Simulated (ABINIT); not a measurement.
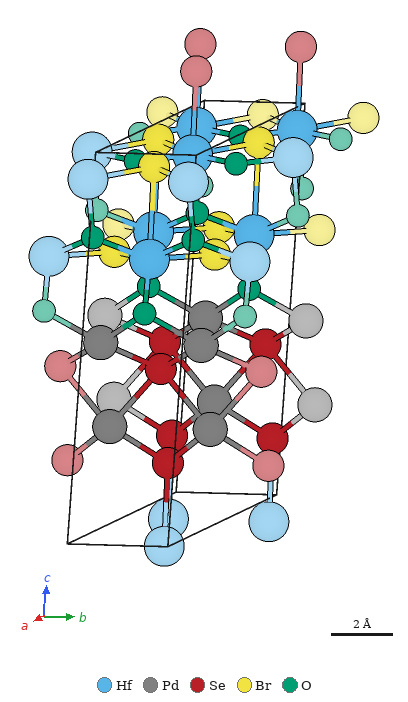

Fig. 1: The structure as given in the input (ball-and-stick view of the cell 2 times as large as that of the calculation, set on its symmetry axes, seen slightly off an axis; neighbours outside the cell are drawn fainter). An atom can appear more than once, as a periodic image.

**Fields calculation of Hf$_{2}$Pd$_{2}$Se$_{2}$Br$_{2}$O$_{3}$ (part 1 of 2)**

Hf$_{2}$Pd$_{2}$Se$_{2}$Br$_{2}$O$_{3}$ (11 atoms in the cell), computed with Kohn-Sham DFT of a periodic cell, PBE, unnamed-code PAW PBE generated set soft_1, frozen core, no spin polarisation (ABINIT 10.8.3).

The structure was built on a prototype by a generator; it need not be a known phase.

The input:
```
# Pseudopotentials
pp_dirpath "./"
pseudos "Hf.GGA_PBE-dft_soft_1.xml, Pd.GGA_PBE-dft_soft_1.xml, Se.GGA_PBE-dft_soft_1.xml, Br.GGA_PBE-dft_soft_1.xml, O.GGA_PBE-dft_soft_1.xml"

# Structure
acell 3*1.0 Angstrom
rprim
     7.5866600000    -1.7097100000    -1.1757600000
     7.5866600000     1.7097100000    -1.1757600000
    -2.0244600000     0.0000000000    13.0515500000
ntypat 5
znucl 72 46 34 35 8
natom 11
typat 1 1 2 2 3 3 4 4 5 5 5
xred
     0.9451400000     0.9451400000     0.0614400000
     0.6062800000     0.6062800000     0.2830900000
     0.1792000000     0.1792000000     0.5096400000
     0.3228600000     0.3228600000     0.7430700000
     0.9223200000     0.9223200000     0.8456600000
     0.7899100000     0.7899100000     0.5880000000
     0.5864500000     0.5864500000     0.0452000000
     0.2460400000     0.2460400000     0.2865100000
     0.5970100000     0.5970100000     0.4212700000
     0.3855400000     0.3855400000     0.0730200000
     0.0309400000     0.0309400000     0.2216900000
chkprim 0
chksymtnons 0
tolsym 1.0e-6

# Plane-wave basis
ecut 435.382180 eV
pawecutdg 32.0
pawxcdev 0
pawovlp -1

# k points
kptopt 1
ngkpt 4 4 1
nshiftk 1
shiftk 0.0 0.0 0.0

# Exchange and correlation
ixc 11

# Bands and occupations
nband 92
occopt 3
tsmear 0.05 eV

# SCF cycle
nstep 100
tolvrs 1.0e-9

# Output
iomode 3
prtwf 0
prteig 0
prtebands 0
enunit 1
prtden 1
prtvha 1
prtvclmb 1
prtpot 1
```

Launch command:
```bash
mpirun --bind-to none -np 4 abinit run.abi > log 2>&1
```

The program's output:
```
.Version 10.8.3 of ABINIT
 Symmetries : space group Cm (#  8); Bravais mC (1-face-center monocl.)
================================================================================
 Values of the parameters that define the memory need of the present run
     intxc =       0    ionmov =       0      iscf =      17    lmnmax =      40
     lnmax =      10     mgfft =      90  mpssoang =       4    mqgrid =    6058
     natom =      11  nloc_mem =       2    nspden =       1   nspinor =       1
    nsppol =       1      nsym =       2    n1xccc =       1    ntypat =       5
    occopt =       3   xclevel =       2
       mpw =        6838          nfft =      262440          nkpt =           7
Pmy_natom=         3
 PAW method is used; the additional fine FFT grid is defined by:
   mgfftf=       128    nfftf =    819200
================================================================================
================================================================================

--------------------------------------------------------------------------------
------------- Echo of variables that govern the present computation ------------
--------------------------------------------------------------------------------
 -outvars: echo values of preprocessed input variables --------
            acell      1.8897261259E+00  1.8897261259E+00  1.8897261259E+00 Bohr
              amu      1.78490000E+02  1.06420000E+02  7.89600000E+01
                       7.99040000E+01  1.59994000E+01
          chkprim           0
      chksymtnons           0
             ecut      1.60000000E+01 Hartree
           enunit           1
              ixc          11
         kptrlatt        4    0    0      0    4    0      0    0    1
          kptrlen      2.49587967E+01
            natom          11
            nband          92
            ngfft          54      54      90
          ngfftdg          80      80     128
             nkpt           7
            nstep         100
             nsym           2
           ntypat           5
           occopt           3
        pawecutdg      3.20000000E+01 Hartree
          pawovlp     -1.0000000000E+00
         pawxcdev           0
        prtebands           0
           prteig           0
           prtpot           1
         prtvclmb           1
           prtvha           1
            prtwf           0
            rprim      7.5866600000E+00 -1.7097100000E+00 -1.1757600000E+00
                       7.5866600000E+00  1.7097100000E+00 -1.1757600000E+00
                      -2.0244600000E+00  0.0000000000E+00  1.3051550000E+01
          spgroup           8
           tolsym      1.00000000E-06
           tolvrs      1.00000000E-09
           tsmear      1.83746611E-03 Hartree
            typat      1  1  2  2  3  3  4  4  5  5  5
           useylm           1
           xangst      1.4216528842E+01 -8.7405829626E-17 -1.4206283808E+00
                       8.6261760682E+00  1.8628246143E-17  2.2690837439E+00
                       1.6873131496E+00 -9.6711213498E-18  6.2301995580E+00
                       3.3945426030E+00  3.9490546619E-17  8.9390035113E+00
                       1.2282651659E+01 -1.2409329549E-17  8.8683198466E+00
                       1.0795174721E+01  1.1412498974E-16  5.8168222368E+00
                       8.8068879220E+00  2.0493252161E-17 -7.8911884400E-01
                       3.1532156182E+00 -1.0702151001E-17  3.1608316097E+00
                       8.2057795090E+00 -8.2206917444E-18  4.0943455133E+00
                       5.7020957236E+00  1.3473467574E-17  4.6419160200E-02
                       2.0659983400E-02  2.3486730562E-19  2.8206420907E+00
            xcart      2.6865345973E+01 -1.6517307980E-16 -2.6845985664E+00
                       1.6301110283E+01  3.5202283416E-17  4.2879468327E+00
                       3.1885597414E+00 -1.8275770682E-17  1.1773370874E+01
                       6.4147558424E+00  7.4626317673E-17  1.6892268475E+01
                       2.3210847735E+01 -2.3450234254E-17  1.6758695707E+01
                       2.0399923704E+01  2.1566497473E-16  1.0992200951E+01
                       1.6642606194E+01  3.8726634013E-17 -1.4912184960E+00
                       5.9587139343E+00 -2.0224134349E-17  5.9731060724E+00
                       1.5506675922E+01 -1.5534855962E-17  7.7371916850E+00
                       1.0775399261E+01  2.5461163681E-17  8.7719499773E-02
                       3.9041710392E-02  4.4383488356E-19  5.3302410506E+00
             xred      9.4514000000E-01  9.4514000000E-01  6.1440000000E-02
                       6.0628000000E-01  6.0628000000E-01  2.8309000000E-01
                       1.7920000000E-01  1.7920000000E-01  5.0964000000E-01
                       3.2286000000E-01  3.2286000000E-01  7.4307000000E-01
                       9.2232000000E-01  9.2232000000E-01  8.4566000000E-01
                       7.8991000000E-01  7.8991000000E-01  5.8800000000E-01
                       5.8645000000E-01  5.8645000000E-01  4.5200000000E-02
                       2.4604000000E-01  2.4604000000E-01  2.8651000000E-01
                       5.9701000000E-01  5.9701000000E-01  4.2127000000E-01
                       3.8554000000E-01  3.8554000000E-01  7.3020000000E-02
                       3.0940000000E-02  3.0940000000E-02  2.2169000000E-01
            znucl       72.00000   46.00000   34.00000   35.00000    8.00000

================================================================================

 chkinp: Checking input parameters for consistency.

================================================================================
== DATASET  1 ==================================================================

--- !DatasetInfo
iteration_state: {dtset: 1, }
dimensions: {natom: 11, nkpt: 7, mband: 92, nsppol: 1, nspinor: 1, nspden: 1, mpw: 6838, }
cutoff_energies: {ecut:  16.0, pawecutdg:  32.0, }
electrons: {nelect:   1.52000000E+02, charge:   0.00000000E+00, occopt:   3.00000000E+00, tsmear:   1.83746611E-03, }
meta: {optdriver: 0, ionmov: 0, optcell: 0, iscf: 17, paral_kgb: 0, }
...

 Exchange-correlation functional for the present dataset will be:
  GGA: Perdew-Burke-Ernzerhof functional - ixc=11
  J.P.Perdew, K.Burke, M.Ernzerhof, PRL 77, 3865 (1996)

 Real(R)+Recip(G) space primitive vectors, cartesian coordinates (Bohr,Bohr^-1):
 R(1)= 14.3367096 -3.2308837 -2.2218644  G(1)=  0.0357345 -0.1547564  0.0055429
 R(2)= 14.3367096  3.2308837 -2.2218644  G(2)=  0.0357345  0.1547564  0.0055429
 R(3)= -3.8256750  0.0000000 24.6638550  G(3)=  0.0064384  0.0000000  0.0415438
 Unit cell volume ucvol=  2.2299455E+03 bohr^3
 Angles (23,13,12)=  1.07191719E+02  1.07191719E+02  2.51096613E+01 degrees

 Coarse grid specifications (used for wave-functions):

 getcut: wavevector=  0.0000  0.0000  0.0000  ngfft=  54  54  90
         ecut(hartree)=     16.000   => boxcut(ratio)=   2.00261

 Fine grid specifications (used for densities):

 getcut: wavevector=  0.0000  0.0000  0.0000  ngfft=  80  80 128
         ecut(hartree)=     32.000   => boxcut(ratio)=   2.01399

--- Pseudopotential description ------------------------------------------------
- pspini: atom type   1  psp file is ./Hf.GGA_PBE-dft_soft_1.xml
 Pseudopotential format is: paw10
 basis_size (lnmax)= 10 (lmn_size= 40), orbitals=   0   0   0   1   1   2   2   3   3   3
 Spheres core radius: rc_sph= 2.63805767
 Shapefunction is NUMERIC type: directly read from atomic data file
 Radius for shape functions =  2.63805767
 Compensation charge density is not taken into account in XC energy/potential

- pspini: atom type   2  psp file is ./Pd.GGA_PBE-dft_soft_1.xml
 Pseudopotential format is: paw10
 basis_size (lnmax)=  7 (lmn_size= 25), orbitals=   0   0   1   1   2   2   3
 Spheres core radius: rc_sph= 2.63805767
 Shapefunction is NUMERIC type: directly read from atomic data file
 Radius for shape functions =  2.63805767
 Compensation charge density is not taken into account in XC energy/potential

- pspini: atom type   3  psp file is ./Se.GGA_PBE-dft_soft_1.xml
 Pseudopotential format is: paw10
 basis_size (lnmax)=  8 (lmn_size= 30), orbitals=   0   0   1   1   2   2   2   3
 Spheres core radius: rc_sph= 2.63805767
 Shapefunction is NUMERIC type: directly read from atomic data file
 Radius for shape functions =  2.63805767
 Compensation charge density is not taken into account in XC energy/potential

- pspini: atom type   4  psp file is ./Br.GGA_PBE-dft_soft_1.xml
 Pseudopotential format is: paw10
 basis_size (lnmax)=  6 (lmn_size= 18), orbitals=   0   0   1   1   2   2
 Spheres core radius: rc_sph= 2.63805767
 Shapefunction is NUMERIC type: directly read from atomic data file
 Radius for shape functions =  2.63805767
 Compensation charge density is not taken into account in XC energy/potential

- pspini: atom type   5  psp file is ./O.GGA_PBE-dft_soft_1.xml
 Pseudopotential format is: paw10
 basis_size (lnmax)=  5 (lmn_size= 13), orbitals=   0   0   1   1   2
 Spheres core radius: rc_sph= 1.79523982
 Shapefunction is NUMERIC type: directly read from atomic data file
 Radius for shape functions =  1.79523982
 Compensation charge density is not taken into account in XC energy/potential

   5.08828054E+04                                ecore*ucvol(ha*bohr**3)
--------------------------------------------------------------------------------

================================================================================

--- !BeginCycle
iteration_state: {dtset: 1, }
solver: {iscf: 17, nstep: 100, nline: 4, wfoptalg: 10, }
tolerances: {tolvrs: 1.00E-09, }
...

     iter   Etot(hartree)      deltaE(h)  residm     nres2
 ETOT  1  -1207.9156600624    -1.208E+03 2.754E+01 7.490E+02
 ETOT  2  -1222.4200270677    -1.450E+01 4.185E-01 1.086E+03
 ETOT  3  -1220.2778277498     2.142E+00 2.615E-01 2.818E+02
 ETOT  4  -1219.7888045867     4.890E-01 9.900E-02 4.526E+01
 ETOT  5  -1219.7653785073     2.343E-02 7.396E-02 3.307E+01
 ETOT  6  -1219.6933258810     7.205E-02 3.277E-02 8.772E+00
 ETOT  7  -1219.6721477124     2.118E-02 2.844E-02 1.235E+00
 ETOT  8  -1219.6700279772     2.120E-03 2.160E-02 4.674E-01
 ETOT  9  -1219.6679103518     2.118E-03 2.205E-02 2.384E-01
 ETOT 10  -1219.6673628123     5.475E-04 1.279E-02 7.000E-02
 ETOT 11  -1219.6672835730     7.924E-05 1.417E-02 4.365E-02
 ETOT 12  -1219.6671559687     1.276E-04 8.839E-03 1.832E-02
 ETOT 13  -1219.6671395791     1.639E-05 1.148E-02 6.704E-03
 ETOT 14  -1219.6671557287    -1.615E-05 4.431E-03 3.426E-03
 ETOT 15  -1219.6671506321     5.097E-06 8.153E-03 8.519E-04
 ETOT 16  -1219.6671496301     1.002E-06 2.143E-03 3.647E-04
 ETOT 17  -1219.6671494521     1.780E-07 4.947E-03 1.689E-04
 ETOT 18  -1219.6671499797    -5.276E-07 1.282E-03 1.170E-04
 ETOT 19  -1219.6671491411     8.386E-07 2.913E-03 3.840E-05
 ETOT 20  -1219.6671487767     3.644E-07 7.313E-04 3.063E-05
 ETOT 21  -1219.6671483776     3.991E-07 1.629E-03 1.573E-05
 ETOT 22  -1219.6671480096     3.680E-07 3.888E-04 1.010E-05
 ETOT 23  -1219.6671478600     1.496E-07 8.096E-04 7.670E-06
 ETOT 24  -1219.6671476114     2.486E-07 1.795E-04 4.161E-06
 ETOT 25  -1219.6671473945     2.169E-07 3.357E-04 1.831E-06
 ETOT 26  -1219.6671473224     7.211E-08 1.100E-04 8.813E-07
 ETOT 27  -1219.6671472737     4.871E-08 1.981E-04 2.683E-07
 ETOT 28  -1219.6671472575     1.619E-08 6.063E-05 7.019E-08
 ETOT 29  -1219.6671472568     7.017E-10 1.440E-04 5.258E-08
 ETOT 30  -1219.6671472560     8.074E-10 3.548E-05 2.224E-08
 ETOT 31  -1219.6671472556     3.956E-10 1.052E-04 9.111E-09
 ETOT 32  -1219.6671472554     2.069E-10 2.085E-05 3.057E-09
 ETOT 33  -1219.6671472554     2.046E-11 7.704E-05 2.461E-09
 ETOT 34  -1219.6671472553     6.116E-11 1.228E-05 1.509E-09
 ETOT 35  -1219.6671472554    -6.662E-11 5.652E-05 6.182E-10

 At SCF step   35       nres2   =  6.18E-10 < tolvrs=  1.00E-09 =>converged.
```
